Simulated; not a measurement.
The crystal is In2S3 (alpha (ferroelectric) quintuple layer).

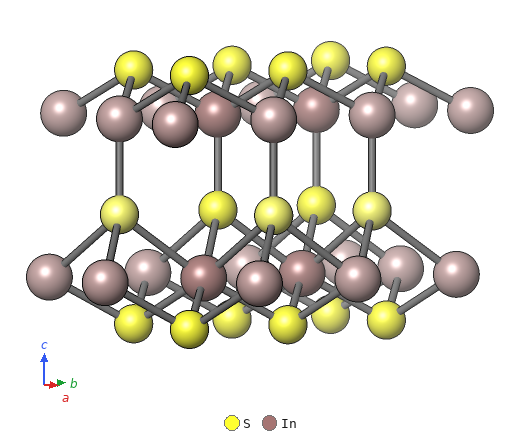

The structure (sulfur yellow, indium brown). 1×2×1 cells are drawn. Some periodic images of atoms are drawn too.

The cell holds 5 atoms: 3 S and 2 In. Cell: a = 3.928 Å, b = 3.928 Å, c = 36.000 Å, α = 90.0°, β = 90.0°, γ = 120.0°. Vacuum lies along c.

```xyz
5
Lattice="3.9283 0.0000 0.0000 -1.9641 3.4020 0.0000 0.0000 0.0000 36.0000" Properties=species:S:1:pos:R:3
S     0.0000    0.0000   21.1939
In    0.0000    2.2680   20.0488
S     0.0000    2.2680   17.6383
In    1.9641    1.1340   16.0112
S     0.0000    0.0000   14.8061
```

The structure was relaxed with PBE. The runs that relaxed it are not among those shown.

Gaps computed with an electronic-structure code without a self-energy: PBE 1.16 eV.

Question: Estimate the G0W0@PBE gap with 6×6×1 mesh, 572 empty bands, screening to 65 eV, PAW set soft_1 files.

About 2.32 eV: on its mesh the run moves the gap from 1.16 eV by +1.16 eV. Bands and cutoff are finite, so the gap is not at the basis limit. The miss can reach some tenths of an eV and take either sign; the mesh is an error of its own. The mesh in the plane is coarse for a sheet; gap and any exciton binding can still move on denser ones. The many-body steps are scalar-relativistic: spin-orbit coupling is not in them.

Measured cost of the runs behind these results (PBE, In2S3, 5 atoms, k-mesh 6×6×1, cutoff 420 eV), all on 4 threads of Arm Neoverse V2, shared host:

| run | empty bands | screening cutoff | frequencies | wall time |
| --- | --- | --- | --- | --- |
| SCF and bands | – | – | – | 7 s |
| G0W0 | 572 | 65 eV | contour deformation | 8.3 min |

[Paths, hosts, dates, memory and timing lines, banners, echoed tables and standing remarks are left out of the program output.]

[Logs are printed without paths, hosts, clocks, repeated set-up lines and the standing remarks that a program may print on its own settings, such as how far it seeks lower states.]

[Runs of the session that timed out or met a known fault of the program may be left out.]

[Cells called generated may have been cut or substituted from an entry of the Crystallography Open Database or the Materials Project.]

[Hosts, paths, dates, database ids (printed as entryN), source tags and the programs' standing remarks are cut or masked in the printed files.]
